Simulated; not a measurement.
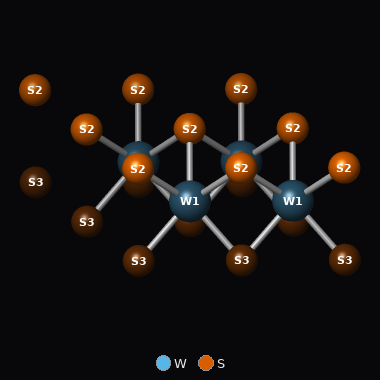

The system is F on a two-dimensional sheet of WS₂ of the 1H type (3 atoms of substrate and one adsorbate in a 1 × 1 cell); the picture shows it without the atoms that are moved over the map. F is moved over the surface cell; relaxed at each place: the height of the adsorbate's atoms; substrate rigid; the origin of the map has the adsorbate above S2. Places are given modulo a cell vector. The map is drawn in real space over the plane of the surface. The grid has 6 × 6 points; 10 points were computed and 26 follow by symmetry. Energies are in eV, from the lowest grid point. The magnetic moment jumps between some neighbouring points. With one adsorbate in each 1 × 1 cell, its nearest image is 3.2 Å away, so neighbouring adsorbates interact. Theory: DFT PBE+D3(BJ), scalar-relativistic, plane waves, PAW. Settings: cutoff 420 eV, k-mesh 9×9×1, gaussian smearing 0.05 eV, spin-polarised.

Range: position of F4 along the first surface vector from 0.000 to 0.833; position of F4 along the second surface vector from 0.000 to 0.833.

What landscape does the calculation give?

The lowest grid point is at (0/6, 1/6) of the cell vectors [nearest 1 S at 1.74 Å]. The same energy is found at (0/6, 5/6) of the cell vectors [nearest 1 S at 1.74 Å]. The highest grid point, a threefold hollow over a second-layer W atom, (4/6, 2/6) of the cell vectors, lies 0.706 eV above the lowest. At the lowest point the adsorbate has 1 S at 1.74 Å as nearest neighbours, at the highest 3 S at 2.44 Å. Its relaxed height above the top atom is 1.66 Å at the lowest and 1.62 Å at the highest point.

```csv
"second ↓, first →",0/6,1/6,2/6,3/6,4/6,5/6
5/6,0.000,0.021,0.327,0.327,0.021,0.000
4/6,0.130,0.327,0.468,0.327,0.130,0.081
3/6,0.440,0.327,0.327,0.440,0.477,0.477
2/6,0.130,0.021,0.130,0.477,0.706,0.477
1/6,0.000,0.000,0.081,0.477,0.477,0.081
0/6,0.048,0.000,0.130,0.440,0.130,0.000
```

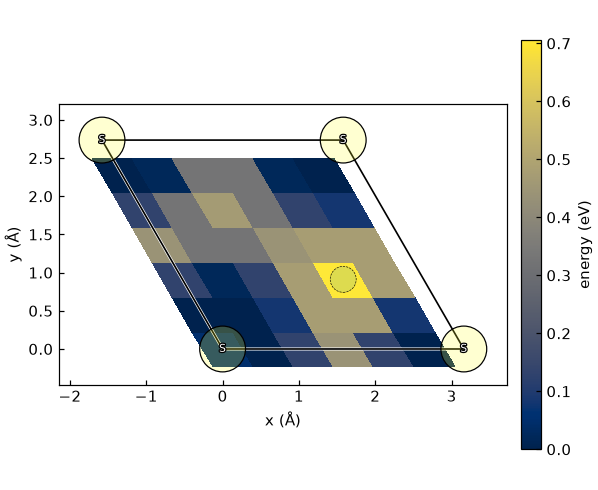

In the figure: one coloured cell a grid point, labelled circles for the atoms of the top layer and small ones for the second layer, the outline of one cell of the plane.

Time for the 10 points that were run: 14 min on 1 thread of Intel(R) Xeon(R) 6975P-C (Granite Rapids) (shared host).

PAW datasets: the set soft_1.
